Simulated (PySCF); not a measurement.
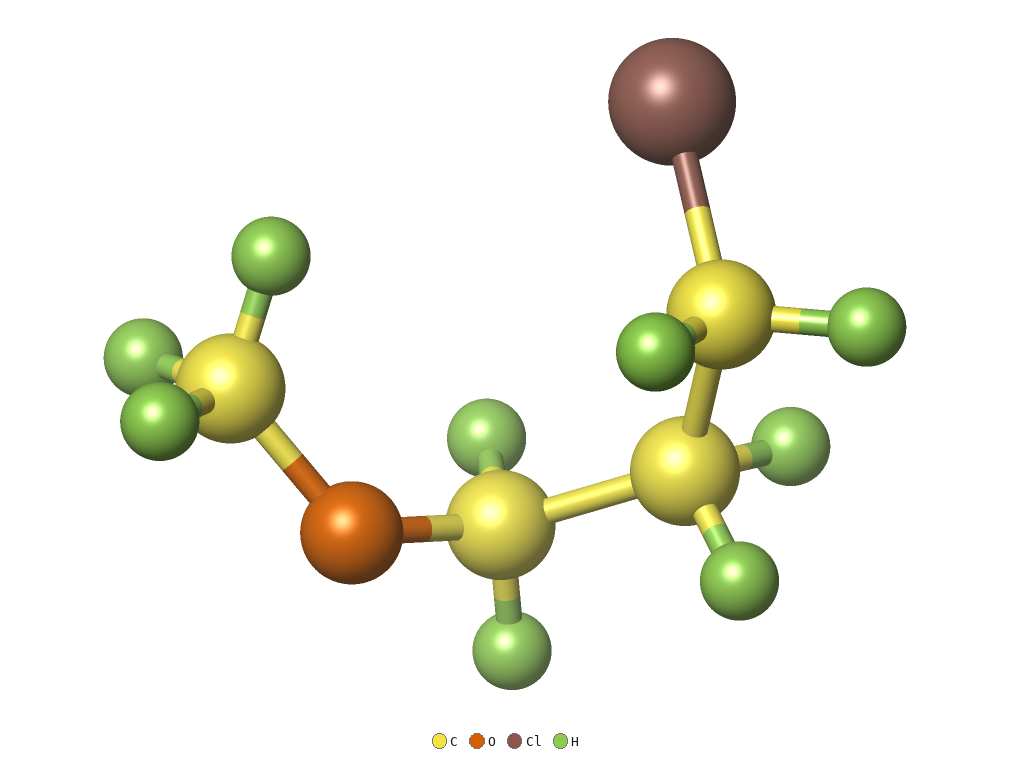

Every bond is drawn as one stick, whatever its order.

Geometry: a frame of a GFN2-xTB molecular-dynamics simulation, not a minimum.

What does the picture show?

The molecule is C₄H₉ClO. As SMILES it reads `COCCCCl`. It has no ring. Among its groups: ether, C–Cl bond. Coordination, clear cases only: 1 O bent; 1 C tetrahedral.

The PBE0/pcSseg-1 NMR shielding run behind this (15 atoms in its input) took 38 s of wall time on one thread (processor not recorded).
